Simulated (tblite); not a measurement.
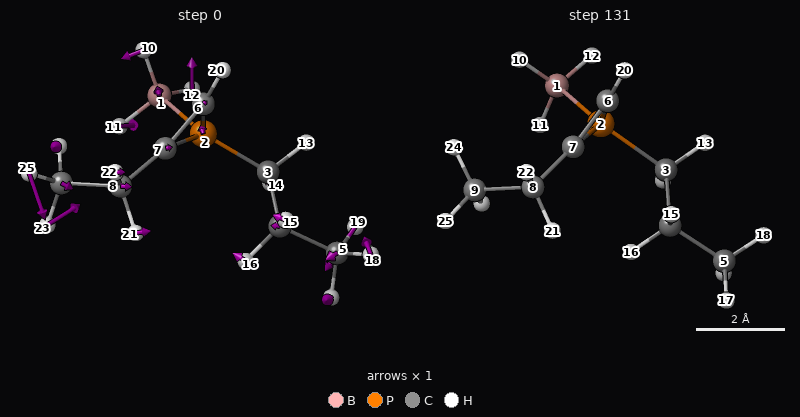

The structure of C7H16BP before (left) and after (right) a relaxation, at one scale. The purple arrows give the displacements, at their true length.

A ball-and-stick model, seen from a free direction.

The calculation used GFN2-xTB geometry optimisation, gas phase (tblite). 

> Describe what moved and what it gained.

Over 131 geometry steps the energy falls by 0.998 eV. An H atom moves most after the best rigid fit: 1.28 Å. By element the largest moves are H 1.28 Å, C 0.38 Å, B 0.29 Å, P 0.25 Å. Some distances before and after: C–P 1.772 → 1.864 Å, B–P 1.893 → 1.951 Å, C–H 1.138 → 1.093 Å, C–P 1.787 → 1.821 Å. Bond angles that change, for instance: C–P–C 121.5° → 107.2°, B–P–C 115.8° → 127.0°, B–P–C 118.7° → 127.7°. Among other motions, torsion angles change about C–C by about 55°, C–C by about 50°, B–P by about 35°.

Timing: the GFN2-xTB geometry optimisation behind this (25 atoms in its input) needed 1.1 s of wall time on one thread of Arm Neoverse V2, with a peak memory of 0.18 GiB. The host was shared, so the time is rough.
